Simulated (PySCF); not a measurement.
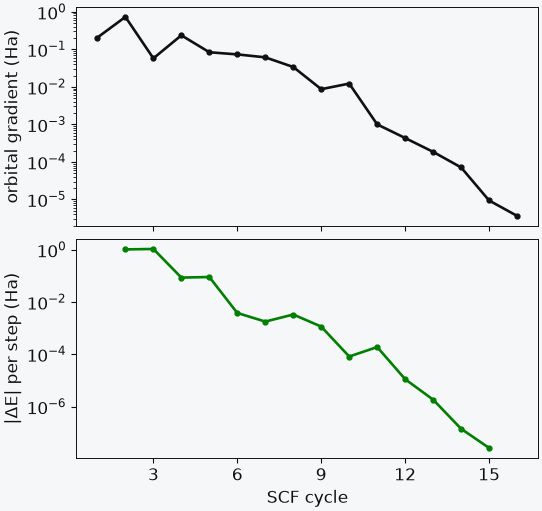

The plot shows the SCF cycles of a calculation: orbital gradient, step-to-step change of the total energy. Energy differences below 3 × 10⁻⁹ Ha aren't drawn.

La2- (charge −1), multiplicity 2, run with PySCF.

```
mol = gto.M(atom='''
La    -0.00000    -0.00000     1.49061
La     0.00000     0.00000    -1.49061''',
    basis={'La': 'def2-SVP'},
    ecp={'La': 'def2-SVP'},
    charge=-1, spin=1)
mf = dft.UKS(mol, xc='TPSS')
mf.grids.atom_grid = (50, 194)  # f atoms: at least (60, 302), unpruned
mf = mf.density_fit()  # La def2-universal-JKFIT
mf.conv_tol = 1e-08; mf.max_cycle = 55
mf.kernel(dm0)
```

Launched with:
```bash
OMP_NUM_THREADS=2 python run.py
```

**How did this run end?**

It converged, after 16 cycles. The orbital gradient falls unevenly and jumps up by a factor of two or more twice on the way down.

**Read the orbital gradient at the first and at the last step drawn.**

It starts near 0.2 and ends near 4 × 10⁻⁶ Ha.

The PySCF run behind this (2 atoms in its input) needed 4.2 s on 2 threads of Arm Neoverse V1. The host was shared, so the time is rough.
